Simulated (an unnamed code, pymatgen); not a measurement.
# What does YCu₂Pb₂ look like in a diffractometer?

Space group I4/mmm (no. 139), a = 4.3656 Å, c = 11.9441 Å.

| site | atom | x | y | z |
| --- | --- | --- | --- | --- |
| 4e | Pb | 0 | 0 | 0.3766 |
| 2a | Y | 0 | 0 | 0 |
| 4d | Cu | 1/2 | 0 | 1/4 |

A made-up structure: cell and coordinates come from a PBE relaxation of a made-up starting structure.

Give the powder pattern for neutrons of λ = 1.909 Å, 2θ from 5° to 90° (lines of intensity 1 or more; isotropic B of 0.74 Å² (Pb), 1 Å² (Y) and 1.25 Å² (Cu)).

```csv
2θ (°),d (Å),I,hkl
18.394,5.9720,11.2,002
26.922,4.1003,13.1,101
36.022,3.0870,14.5,110
37.867,2.9417,88.0,103
40.738,2.7423,97.8,112
51.861,2.1828,100.0,200
52.812,2.1462,77.0,114
54.191,2.0956,50.2,105
55.494,2.0502,5.0,202
57.304,1.9907,1.8,006
59.390,1.9268,6.2,211
65.593,1.7622,1.0,204
65.982,1.7530,64.5,213
69.575,1.6730,31.7,116
73.827,1.5892,1.5,107
76.399,1.5435,51.7,220
78.308,1.5117,54.9,215
79.394,1.4944,2.6,222
79.481,1.4930,24.3,008
80.923,1.4709,3.8,206
82.717,1.4445,1.9,301
87.482,1.3805,7.2,310
88.591,1.3668,21.1,303
```

The strongest lines are 200 at 51.86°, 112 at 40.74° and 103 at 37.87°. These are simulated lines (pymatgen; kinematic powder neutron diffraction, constant wavelength, bound coherent scattering lengths of natural elements, Lorentz factor 1/(sin² θ cos θ), nuclear scattering alone).

Intensity goes as |F|² × multiplicity × Lorentz factor, with F = Σ b exp(−B s²) × Σ exp 2πi(hx + ky + lz) over the elements, s = sin θ/λ (b in fm):

| hkl | s (Å⁻¹) | Pb: b·T × phase sum | Y: b·T × phase sum | Cu: b·T × phase sum | abs F | m | L | I |
| --- | --- | --- | --- | --- | --- | --- | --- | --- |
| 200 | 0.229 | 9.05 × (4.00) | 7.35 × (2.00) | 7.23 × (4.00) | 79.8 | 4 | 5.8 | 100.0 |
| 002 | 0.084 | 9.36 × (0.08) | 7.70 × (2.00) | 7.65 × (-4.00) | 14.4 | 2 | 39.7 | 11.2 |
| 114 | 0.233 | 9.03 × (-4.00) | 7.34 × (2.00) | 7.21 × (-4.00) | 50.3 | 8 | 5.6 | 77.0 |

For 200, |F| is 100 % of what all atoms in phase would give; for 002 it is 17 %.

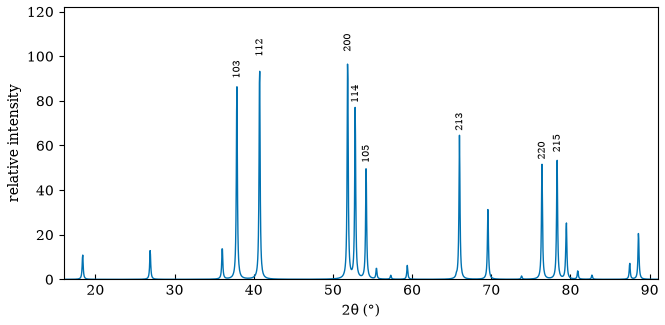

The lines, drawn with a common width; the strongest carry their indices.

Wall times of the underlying runs (YCu2Pb2), all on 4 threads of Arm Neoverse V2, shared host:

| program | run | level | atoms | k-mesh | cutoff | wall time |
| --- | --- | --- | --- | --- | --- | --- |
| pymatgen | neutron powder pattern | – | – | – | – | 1.2 s |
| unnamed code | cell relaxation | PBE, spin-polarised | 5 | 9×9×9 | 420 eV | 73 s |

[Logs are printed without paths, hosts, clocks, repeated set-up lines and the standing remarks that a program may print on its own settings, such as how far it seeks lower states.]

[A formula made up here can match a known compound.]
